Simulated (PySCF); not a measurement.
## Electronic structure of C2H7ClGeO in real space

```xyz
12

C    -1.8975    0.1082   -0.6095
O    -0.9355   -0.9014   -0.3951
Ge    0.5271   -0.8080    0.5808
C     1.8029    0.5744   -0.0644
Cl   -0.0554   -0.3251    2.5599
H    -1.5071    0.8971   -1.2577
H    -2.2281    0.5556    0.3317
H    -2.7523   -0.3623   -1.0980
H     0.9318   -2.2569    0.4758
H     2.0051    0.4369   -1.1222
H     1.3732    1.5623    0.0886
H     2.7372    0.5186    0.4840
```

Geometry: GFN2-xTB.

Computed with wB97X-D/def2-SVPD, SCF density, gas phase in PySCF 2.14.0.

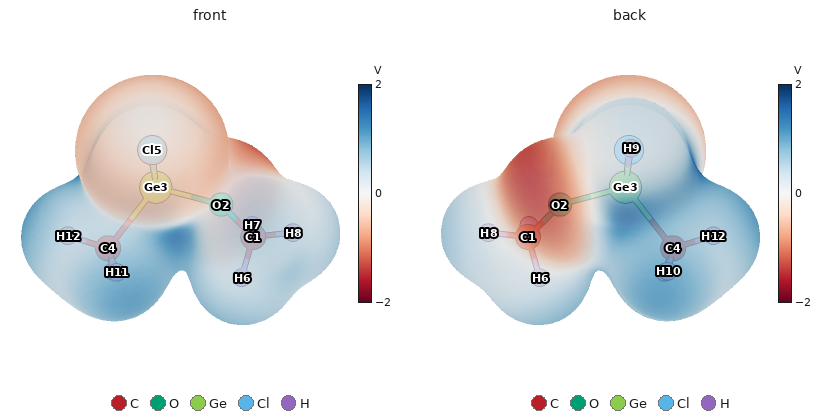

Figure 1. The molecular electrostatic potential painted on the density surface at 0.002 e/bohr³, seen from the front and from behind; red is negative and blue positive.

> Which sites attract a positive test charge, and which a negative one?

A positive charge is drawn to the negative regions and a negative charge to the positive ones. The most negative region (about −1.4 V) lies over O2, the most positive (about +1.6 V) over Ge3. O2 is a likely acceptor of a hydrogen bond.

> What dipole moment does the calculation give?

Its dipole moment is 2.19 D.

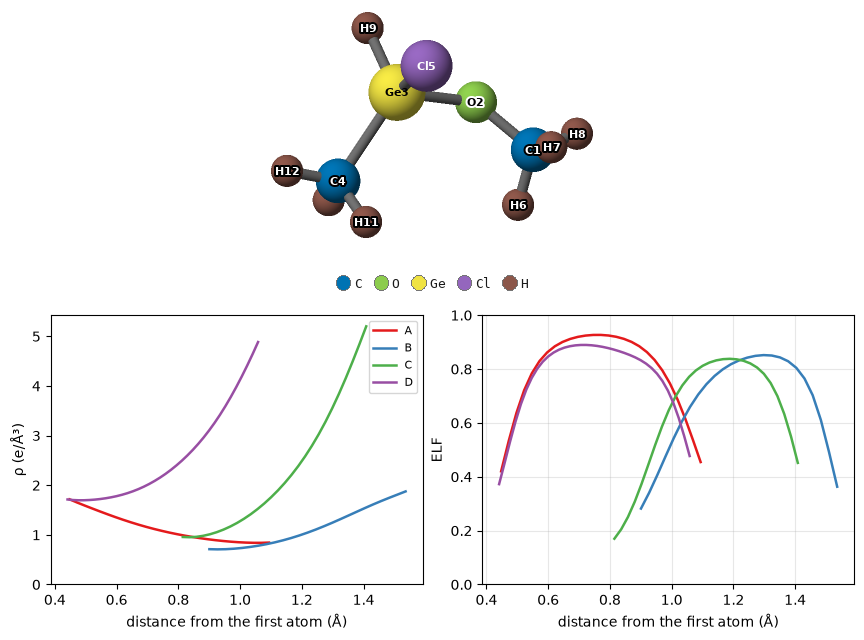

Figure 2. Total electron density and electron localisation function along straight lines between neighbouring atoms. The curves leave out the atomic cores. The structure is drawn too.

> Which curve belongs to which contact (C–Ge, C–O, Ge–Cl and Ge–O)? The first atom named is at distance zero.

Curve A: C–Ge (1.99 Å): ρ is about 0.85 e/Å³ halfway; the ELF peaks at about 0.95 between the atoms, as expected for localised, covalent bonding. Curve B: Ge–Cl (2.12 Å): ρ at the midpoint is about 0.78 e/Å³; the ELF peaks at about 0.85 in the valence shell of Cl, 0.8 Å from its nucleus, and is about 0.65 at the midpoint. Curve C: Ge–O (1.76 Å): ρ is about 0.98 e/Å³ halfway; the ELF peaks at about 0.85 in the valence shell of O, 0.6 Å from its nucleus, and is about 0.30 at the midpoint. Curve D: C–O (1.41 Å): the density is about 2 e/Å³ at the midpoint, with its minimum of 1.7 e/Å³ about 0.5 Å from C; the ELF peaks at about 0.90 between the atoms; a shared but strongly polarised pair.

Run time: the TDDFT wB97X-D/def2-SVPD run behind this (12 atoms in its input) took 96 s on one thread of Intel Xeon at 2.5 GHz, with a peak memory of 0.82 GiB. The host was shared, so the time is rough.
